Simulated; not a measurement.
# Run report: GePH₅Cl₂O₂, molecular dynamics (part 1 of 3)

The run: molecular dynamics of GePH₅Cl₂O₂. Method and program: RKS PBE/def2-SVP.

It belongs to a series of runs on one base structure; here: dynamics from the highest image of the converged band.

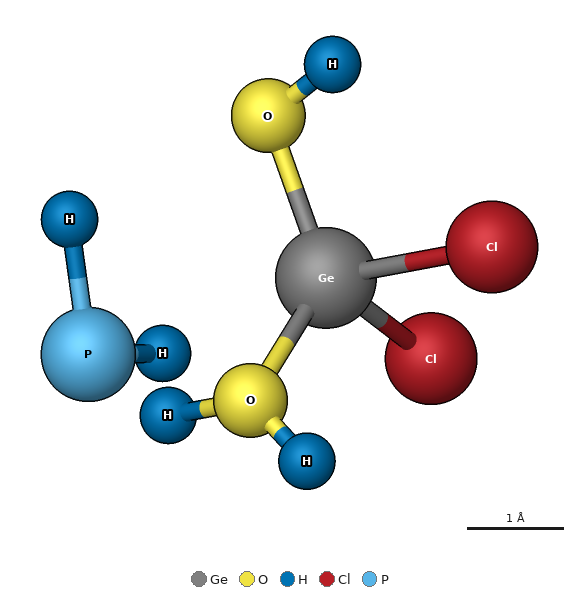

Fig. 1: The starting structure (ball-and-stick view, seen at an oblique angle). Sticks mark near contacts.

## Input
```yaml
crystal:
  periodic: [false, false, false]
  atoms:
    - { symbol: Ge, position_ang: [0.204047, 0.244314, 0.075129] }
    - { symbol: O, position_ang: [-0.236452, 0.114981, 1.95209] }
    - { symbol: H, position_ang: [-1.11714, -0.241341, 2.212014] }
    - { symbol: O, position_ang: [1.850088, -0.191622, -0.493838] }
    - { symbol: H, position_ang: [1.764623, -1.079427, -0.90546] }
    - { symbol: Cl, position_ang: [-1.096404, 1.535055, -1.13331] }
    - { symbol: Cl, position_ang: [-0.791349, -1.703005, -0.350353] }
    - { symbol: P, position_ang: [1.349205, 2.404556, 1.419939] }
    - { symbol: H, position_ang: [2.504364, 1.767109, 0.870568] }
    - { symbol: H, position_ang: [0.872331, 3.057669, 0.243966] }
    - { symbol: H, position_ang: [0.267286, 1.26171, 2.028154] }
basis:
  gaussian: { orbitals: def2-SVP }
hamiltonian:
  xc: pbe
md:
  timestep: 0.5
  n_steps: 200
  ensemble: nve
  temperature: 100.0
  initial_velocities: maxwell_boltzmann
  seed: 5889
```

Launched with:
```bash
dft run input.yaml --threads 4 --pin off --max-ram 5120MiB --backend cpu --events-out ev --progress --plain --runs-dir out
```

## Log
```
Engine: dft, x86_64-unknown-linux-gnu
Functional definition: PBE
  parameter kappa = 0.804
  parameter beta = 0.06672455060314922
  exchange = pbe_x(kappa = kappa, mu = beta*pi^2/3)
  correlation = pbe_c(beta = beta)
1524 factors; their error is unknown
mean field evaluation 1: about -94971.1677 eV, gradient 7.6e1 eV
mean field evaluation 2: about -94896.6496 eV, gradient 2.0e2 eV
mean field evaluation 4: about -94980.2871 eV, gradient 1.9e1 eV
mean field evaluation 8: about -94981.1439 eV, gradient 2.7e-1 eV
mean field evaluation 16: about -94981.0700 eV, gradient 4.1e-4 eV
mean field -94981.07001344 eV, -3490.4899425122 hartree, gradient 4.7e-5 eV, S^2 0.000000; 0 other end points of the search recorded, 0 dependent functions left out
the calculation of the forces begins
reference -94981.07004808 eV, -3490.4899437855 hartree; 51, 51 occupied and 88, 88 virtual orbitals, 1524 factors
md step     0: t =     0.00 fs  T =   100.0 K  F+E_penalty+E_count = -94981.07001344 eV  E_kin = 0.116334 eV  conserved = -94980.95367944 eV  (29 SCF iters)
these checks for a lower state are left out or cut short: starts, cluster_reference, orbital_swaps, neighbouring_geometries, increment
1524 factors; their error is unknown
mean field -94981.06886901 eV, -3490.4899004555 hartree, gradient 7.7e-6 eV, S^2 0.000000; 0 other end points of the search recorded, 0 dependent functions left out
the calculation of the forces begins
reference -94981.06890365 eV, -3490.4899017285 hartree; 51, 51 occupied and 88, 88 virtual orbitals, 1524 factors
md step     1: t =     0.50 fs  T =    99.0 K  F+E_penalty+E_count = -94981.06886901 eV  E_kin = 0.115213 eV  conserved = -94980.95365612 eV  (31 SCF iters)
[... from here on the SCF iterations and repeated set-up lines of each step are left out, up to the last step ...]
md step     2: t =     1.00 fs  T =    96.5 K  F+E_penalty+E_count = -94981.06581921 eV  E_kin = 0.112226 eV  conserved = -94980.95359346 eV  (31 SCF iters)
md step     3: t =     1.50 fs  T =    93.1 K  F+E_penalty+E_count = -94981.06184697 eV  E_kin = 0.108330 eV  conserved = -94980.95351705 eV  (31 SCF iters)
md step     4: t =     2.00 fs  T =    90.0 K  F+E_penalty+E_count = -94981.05815169 eV  E_kin = 0.104694 eV  conserved = -94980.95345720 eV  (31 SCF iters)
md step     5: t =     2.50 fs  T =    87.9 K  F+E_penalty+E_count = -94981.05566863 eV  E_kin = 0.102231 eV  conserved = -94980.95343747 eV  (31 SCF iters)
md step     6: t =     3.00 fs  T =    87.0 K  F+E_penalty+E_count = -94981.05471051 eV  E_kin = 0.101248 eV  conserved = -94980.95346221 eV  (31 SCF iters)
md step     7: t =     3.50 fs  T =    87.1 K  F+E_penalty+E_count = -94981.05489908 eV  E_kin = 0.101383 eV  conserved = -94980.95351616 eV  (31 SCF iters)
md step     8: t =     4.00 fs  T =    87.5 K  F+E_penalty+E_count = -94981.05540201 eV  E_kin = 0.101830 eV  conserved = -94980.95357229 eV  (31 SCF iters)
md step     9: t =     4.50 fs  T =    87.5 K  F+E_penalty+E_count = -94981.05535030 eV  E_kin = 0.101745 eV  conserved = -94980.95360518 eV  (32 SCF iters)
md step    10: t =     5.00 fs  T =    86.5 K  F+E_penalty+E_count = -94981.05423630 eV  E_kin = 0.100635 eV  conserved = -94980.95360109 eV  (32 SCF iters)
md step    11: t =     5.50 fs  T =    84.7 K  F+E_penalty+E_count = -94981.05212629 eV  E_kin = 0.098562 eV  conserved = -94980.95356389 eV  (30 SCF iters)
md step    12: t =     6.00 fs  T =    82.6 K  F+E_penalty+E_count = -94981.04960677 eV  E_kin = 0.096095 eV  conserved = -94980.95351162 eV  (31 SCF iters)
md step    13: t =     6.50 fs  T =    80.8 K  F+E_penalty+E_count = -94981.04750202 eV  E_kin = 0.094033 eV  conserved = -94980.95346910 eV  (31 SCF iters)
md step    14: t =     7.00 fs  T =    80.0 K  F+E_penalty+E_count = -94981.04648708 eV  E_kin = 0.093030 eV  conserved = -94980.95345673 eV  (31 SCF iters)
md step    15: t =     7.50 fs  T =    80.2 K  F+E_penalty+E_count = -94981.04677129 eV  E_kin = 0.093291 eV  conserved = -94980.95348071 eV  (31 SCF iters)
md step    16: t =     8.00 fs  T =    81.2 K  F+E_penalty+E_count = -94981.04800261 eV  E_kin = 0.094473 eV  conserved = -94980.95352993 eV  (31 SCF iters)
md step    17: t =     8.50 fs  T =    82.4 K  F+E_penalty+E_count = -94981.04944145 eV  E_kin = 0.095861 eV  conserved = -94980.95358065 eV  (31 SCF iters)
md step    18: t =     9.00 fs  T =    83.1 K  F+E_penalty+E_count = -94981.05032791 eV  E_kin = 0.096720 eV  conserved = -94980.95360806 eV  (30 SCF iters)
md step    19: t =     9.50 fs  T =    83.1 K  F+E_penalty+E_count = -94981.05026985 eV  E_kin = 0.096674 eV  conserved = -94980.95359631 eV  (31 SCF iters)
md step    20: t =    10.00 fs  T =    82.5 K  F+E_penalty+E_count = -94981.04947776 eV  E_kin = 0.095929 eV  conserved = -94980.95354836 eV  (31 SCF iters)
md step    21: t =    10.50 fs  T =    81.9 K  F+E_penalty+E_count = -94981.04872271 eV  E_kin = 0.095239 eV  conserved = -94980.95348322 eV  (31 SCF iters)
md step    22: t =    11.00 fs  T =    82.2 K  F+E_penalty+E_count = -94981.04903064 eV  E_kin = 0.095600 eV  conserved = -94980.95343097 eV  (31 SCF iters)
md step    23: t =    11.50 fs  T =    84.1 K  F+E_penalty+E_count = -94981.05122973 eV  E_kin = 0.097814 eV  conserved = -94980.95341582 eV  (31 SCF iters)
md step    24: t =    12.00 fs  T =    87.8 K  F+E_penalty+E_count = -94981.05557373 eV  E_kin = 0.102128 eV  conserved = -94980.95344527 eV  (31 SCF iters)
md step    25: t =    12.50 fs  T =    92.9 K  F+E_penalty+E_count = -94981.06162569 eV  E_kin = 0.108120 eV  conserved = -94980.95350588 eV  (31 SCF iters)
md step    26: t =    13.00 fs  T =    98.8 K  F+E_penalty+E_count = -94981.06846581 eV  E_kin = 0.114896 eV  conserved = -94980.95356989 eV  (31 SCF iters)
md step    27: t =    13.50 fs  T =   104.5 K  F+E_penalty+E_count = -94981.07512073 eV  E_kin = 0.121512 eV  conserved = -94980.95360872 eV  (31 SCF iters)
md step    28: t =    14.00 fs  T =   109.5 K  F+E_penalty+E_count = -94981.08100865 eV  E_kin = 0.127403 eV  conserved = -94980.95360530 eV  (31 SCF iters)
md step    29: t =    14.50 fs  T =   114.0 K  F+E_penalty+E_count = -94981.08620596 eV  E_kin = 0.132645 eV  conserved = -94980.95356054 eV  (30 SCF iters)
md step    30: t =    15.00 fs  T =   118.6 K  F+E_penalty+E_count = -94981.09143101 eV  E_kin = 0.137938 eV  conserved = -94980.95349276 eV  (30 SCF iters)
md step    31: t =    15.50 fs  T =   124.1 K  F+E_penalty+E_count = -94981.09775647 eV  E_kin = 0.144326 eV  conserved = -94980.95343029 eV  (31 SCF iters)
md step    32: t =    16.00 fs  T =   131.3 K  F+E_penalty+E_count = -94981.10616537 eV  E_kin = 0.152765 eV  conserved = -94980.95340010 eV  (31 SCF iters)
md step    33: t =    16.50 fs  T =   140.7 K  F+E_penalty+E_count = -94981.11713016 eV  E_kin = 0.163714 eV  conserved = -94980.95341626 eV  (30 SCF iters)
md step    34: t =    17.00 fs  T =   152.1 K  F+E_penalty+E_count = -94981.13039477 eV  E_kin = 0.176921 eV  conserved = -94980.95347344 eV  (30 SCF iters)
md step    35: t =    17.50 fs  T =   164.6 K  F+E_penalty+E_count = -94981.14505904 eV  E_kin = 0.191510 eV  conserved = -94980.95354868 eV  (30 SCF iters)
md step    36: t =    18.00 fs  T =   177.4 K  F+E_penalty+E_count = -94981.15993322 eV  E_kin = 0.206321 eV  conserved = -94980.95361216 eV  (30 SCF iters)
md step    37: t =    18.50 fs  T =   189.4 K  F+E_penalty+E_count = -94981.17400509 eV  E_kin = 0.220366 eV  conserved = -94980.95363942 eV  (30 SCF iters)
md step    38: t =    19.00 fs  T =   200.5 K  F+E_penalty+E_count = -94981.18682178 eV  E_kin = 0.233200 eV  conserved = -94980.95362203 eV  (30 SCF iters)
md step    39: t =    19.50 fs  T =   210.6 K  F+E_penalty+E_count = -94981.19862602 eV  E_kin = 0.245055 eV  conserved = -94980.95357053 eV  (30 SCF iters)
md step    40: t =    20.00 fs  T =   220.6 K  F+E_penalty+E_count = -94981.21019780 eV  E_kin = 0.256688 eV  conserved = -94980.95350938 eV  (30 SCF iters)
md step    41: t =    20.50 fs  T =   231.2 K  F+E_penalty+E_count = -94981.22247942 eV  E_kin = 0.269014 eV  conserved = -94980.95346575 eV  (31 SCF iters)
md step    42: t =    21.00 fs  T =   243.0 K  F+E_penalty+E_count = -94981.23616050 eV  E_kin = 0.282704 eV  conserved = -94980.95345636 eV  (30 SCF iters)
md step    43: t =    21.50 fs  T =   256.1 K  F+E_penalty+E_count = -94981.25141981 eV  E_kin = 0.297939 eV  conserved = -94980.95348046 eV  (31 SCF iters)
md step    44: t =    22.00 fs  T =   270.3 K  F+E_penalty+E_count = -94981.26793609 eV  E_kin = 0.314415 eV  conserved = -94980.95352128 eV  (30 SCF iters)
md step    45: t =    22.50 fs  T =   285.0 K  F+E_penalty+E_count = -94981.28514182 eV  E_kin = 0.331586 eV  conserved = -94980.95355591 eV  (30 SCF iters)
md step    46: t =    23.00 fs  T =   300.0 K  F+E_penalty+E_count = -94981.30257441 eV  E_kin = 0.349007 eV  conserved = -94980.95356698 eV  (30 SCF iters)
md step    47: t =    23.50 fs  T =   315.1 K  F+E_penalty+E_count = -94981.32014509 eV  E_kin = 0.366596 eV  conserved = -94980.95354950 eV  (30 SCF iters)
md step    48: t =    24.00 fs  T =   330.7 K  F+E_penalty+E_count = -94981.33820292 eV  E_kin = 0.384688 eV  conserved = -94980.95351512 eV  (31 SCF iters)
md step    49: t =    24.50 fs  T =   347.2 K  F+E_penalty+E_count = -94981.35735430 eV  E_kin = 0.403869 eV  conserved = -94980.95348566 eV  (31 SCF iters)
md step    50: t =    25.00 fs  T =   365.0 K  F+E_penalty+E_count = -94981.37811768 eV  E_kin = 0.424633 eV  conserved = -94980.95348457 eV  (32 SCF iters)
md step    51: t =    25.50 fs  T =   384.3 K  F+E_penalty+E_count = -94981.40056184 eV  E_kin = 0.447038 eV  conserved = -94980.95352407 eV  (32 SCF iters)
md step    52: t =    26.00 fs  T =   404.4 K  F+E_penalty+E_count = -94981.42411104 eV  E_kin = 0.470512 eV  conserved = -94980.95359857 eV  (29 SCF iters)
md step    53: t =    26.50 fs  T =   424.6 K  F+E_penalty+E_count = -94981.44763093 eV  E_kin = 0.493946 eV  conserved = -94980.95368506 eV  (29 SCF iters)
md step    54: t =    27.00 fs  T =   443.6 K  F+E_penalty+E_count = -94981.46978625 eV  E_kin = 0.516033 eV  conserved = -94980.95375294 eV  (31 SCF iters)
md step    55: t =    27.50 fs  T =   460.5 K  F+E_penalty+E_count = -94981.48952229 eV  E_kin = 0.535748 eV  conserved = -94980.95377442 eV  (31 SCF iters)
md step    56: t =    28.00 fs  T =   475.1 K  F+E_penalty+E_count = -94981.50647535 eV  E_kin = 0.552734 eV  conserved = -94980.95374128 eV  (29 SCF iters)
md step    57: t =    28.50 fs  T =   487.8 K  F+E_penalty+E_count = -94981.52111735 eV  E_kin = 0.567451 eV  conserved = -94980.95366615 eV  (30 SCF iters)
md step    58: t =    29.00 fs  T =   499.4 K  F+E_penalty+E_count = -94981.53457047 eV  E_kin = 0.580992 eV  conserved = -94980.95357875 eV  (31 SCF iters)
md step    59: t =    29.50 fs  T =   511.1 K  F+E_penalty+E_count = -94981.54814638 eV  E_kin = 0.594630 eV  conserved = -94980.95351637 eV  (29 SCF iters)
md step    60: t =    30.00 fs  T =   523.7 K  F+E_penalty+E_count = -94981.56278122 eV  E_kin = 0.609274 eV  conserved = -94980.95350743 eV  (29 SCF iters)
md step    61: t =    30.50 fs  T =   537.3 K  F+E_penalty+E_count = -94981.57860725 eV  E_kin = 0.625049 eV  conserved = -94980.95355849 eV  (29 SCF iters)
md step    62: t =    31.00 fs  T =   551.2 K  F+E_penalty+E_count = -94981.59485458 eV  E_kin = 0.641203 eV  conserved = -94980.95365143 eV  (29 SCF iters)
md step    63: t =    31.50 fs  T =   564.2 K  F+E_penalty+E_count = -94981.61013106 eV  E_kin = 0.656380 eV  conserved = -94980.95375145 eV  (29 SCF iters)
md step    64: t =    32.00 fs  T =   575.2 K  F+E_penalty+E_count = -94981.62295569 eV  E_kin = 0.669133 eV  conserved = -94980.95382245 eV  (31 SCF iters)
md step    65: t =    32.50 fs  T =   583.2 K  F+E_penalty+E_count = -94981.63231271 eV  E_kin = 0.678471 eV  conserved = -94980.95384164 eV  (31 SCF iters)
md step    66: t =    33.00 fs  T =   588.1 K  F+E_penalty+E_count = -94981.63800007 eV  E_kin = 0.684193 eV  conserved = -94980.95380708 eV  (29 SCF iters)
md step    67: t =    33.50 fs  T =   590.5 K  F+E_penalty+E_count = -94981.64065067 eV  E_kin = 0.686914 eV  conserved = -94980.95373710 eV  (31 SCF iters)
md step    68: t =    34.00 fs  T =   591.2 K  F+E_penalty+E_count = -94981.64144255 eV  E_kin = 0.687782 eV  conserved = -94980.95366060 eV  (30 SCF iters)
md step    69: t =    34.50 fs  T =   591.4 K  F+E_penalty+E_count = -94981.64164398 eV  E_kin = 0.688039 eV  conserved = -94980.95360487 eV  (30 SCF iters)
md step    70: t =    35.00 fs  T =   591.9 K  F+E_penalty+E_count = -94981.64219303 eV  E_kin = 0.688610 eV  conserved = -94980.95358256 eV  (31 SCF iters)
md step    71: t =    35.50 fs  T =   593.0 K  F+E_penalty+E_count = -94981.64349136 eV  E_kin = 0.689902 eV  conserved = -94980.95358943 eV  (30 SCF iters)
md step    72: t =    36.00 fs  T =   594.7 K  F+E_penalty+E_count = -94981.64546709 eV  E_kin = 0.691859 eV  conserved = -94980.95360785 eV  (31 SCF iters)
md step    73: t =    36.50 fs  T =   596.8 K  F+E_penalty+E_count = -94981.64784345 eV  E_kin = 0.694226 eV  conserved = -94980.95361764 eV  (30 SCF iters)
md step    74: t =    37.00 fs  T =   599.0 K  F+E_penalty+E_count = -94981.65045915 eV  E_kin = 0.696855 eV  conserved = -94980.95360401 eV  (31 SCF iters)
md step    75: t =    37.50 fs  T =   601.7 K  F+E_penalty+E_count = -94981.65349359 eV  E_kin = 0.699927 eV  conserved = -94980.95356617 eV  (30 SCF iters)
md step    76: t =    38.00 fs  T =   605.1 K  F+E_penalty+E_count = -94981.65748684 eV  E_kin = 0.703970 eV  conserved = -94980.95351720 eV  (30 SCF iters)
md step    77: t =    38.50 fs  T =   610.0 K  F+E_penalty+E_count = -94981.66313790 eV  E_kin = 0.709658 eV  conserved = -94980.95348037 eV  (30 SCF iters)
md step    78: t =    39.00 fs  T =   616.7 K  F+E_penalty+E_count = -94981.67094924 eV  E_kin = 0.717470 eV  conserved = -94980.95347879 eV  (28 SCF iters)
md step    79: t =    39.50 fs  T =   625.2 K  F+E_penalty+E_count = -94981.68087675 eV  E_kin = 0.727354 eV  conserved = -94980.95352275 eV  (30 SCF iters)
md step    80: t =    40.00 fs  T =   634.9 K  F+E_penalty+E_count = -94981.69217554 eV  E_kin = 0.738573 eV  conserved = -94980.95360239 eV  (27 SCF iters)
md step    81: t =    40.50 fs  T =   644.6 K  F+E_penalty+E_count = -94981.70355951 eV  E_kin = 0.749870 eV  conserved = -94980.95368905 eV  (29 SCF iters)
md step    82: t =    41.00 fs  T =   653.2 K  F+E_penalty+E_count = -94981.71364291 eV  E_kin = 0.759895 eV  conserved = -94980.95374786 eV  (28 SCF iters)
md step    83: t =    41.50 fs  T =   659.9 K  F+E_penalty+E_count = -94981.72147516 eV  E_kin = 0.767721 eV  conserved = -94980.95375377 eV  (28 SCF iters)
md step    84: t =    42.00 fs  T =   664.7 K  F+E_penalty+E_count = -94981.72692508 eV  E_kin = 0.773222 eV  conserved = -94980.95370317 eV  (28 SCF iters)
md step    85: t =    42.50 fs  T =   668.0 K  F+E_penalty+E_count = -94981.73073658 eV  E_kin = 0.777121 eV  conserved = -94980.95361560 eV  (28 SCF iters)
md step    86: t =    43.00 fs  T =   671.1 K  F+E_penalty+E_count = -94981.73422505 eV  E_kin = 0.780699 eV  conserved = -94980.95352590 eV  (28 SCF iters)
md step    87: t =    43.50 fs  T =   675.0 K  F+E_penalty+E_count = -94981.73873825 eV  E_kin = 0.785268 eV  conserved = -94980.95346981 eV  (28 SCF iters)
md step    88: t =    44.00 fs  T =   680.5 K  F+E_penalty+E_count = -94981.74510717 eV  E_kin = 0.791638 eV  conserved = -94980.95346867 eV  (27 SCF iters)
```

Run time: the PBE/def2-SVP dynamics run behind this (11 atoms in its input) took 3.3 min on 4 threads of Intel Xeon 6975P-C (Granite Rapids), with a peak memory of 0.23 GiB. The host was shared, and the program was a development build.
